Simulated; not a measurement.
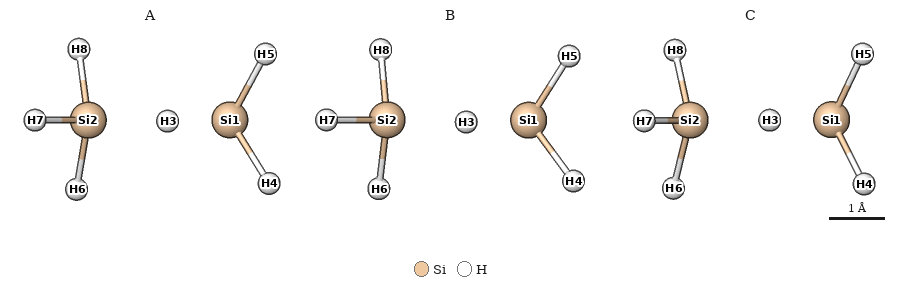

3 geometries from one constrained relaxation of Si2H6, in shuffled order. Style: ball-and-stick. Shown face on.

The reaction that was planned forms Si2–H3 and breaks Si1–Si2, Si1–H3 (atoms numbered from 1 in input order).

Level of theory: RKS PBE0-D4/def2-SVP. Settings: held fixed: the distance between atoms 2 (Si) and 3 (H), the distance between atoms 1 (Si) and 2 (Si), the distance between atoms 1 (Si) and 3 (H), counting from 1; force threshold 0.08 eV/Å; at most 120 steps.

Question: Order the frames from highest to lowest energy.

Answer: B, A, C. They are steps 0, 1, 3, at +0.290 eV, +0.059 eV relative to the last. The energy falls by 0.290 eV in 3 geometry steps. Largest force component left free by the constraints: 0.68 eV/Å at the start, 0.039 eV/Å at the end. The atom that moves furthest after the best rigid fit is H7 (0.37 Å). Largest moves by element: H 0.37 Å, Si 0.10 Å. Some distances before and after: Si1–H4 1.470 → 1.512 Å, Si2–H6 1.455 → 1.489 Å, Si2–H7 1.486 → 1.501 Å. Among the angles between lasting bonds that change: H6–Si2–H8 120.8° → 115.0°, H6–Si2–H7 104.9° → 107.9°.

The PBE0-D4/def2-SVP run behind this (8 atoms in its input) took 4.2 s on 2 threads of Arm Neoverse V2. Command: `dft run in.yaml --threads 2 --pin off --events-out ev --progress --plain --max-ram 4352MiB`. The host was shared with other jobs. The program was a development build.
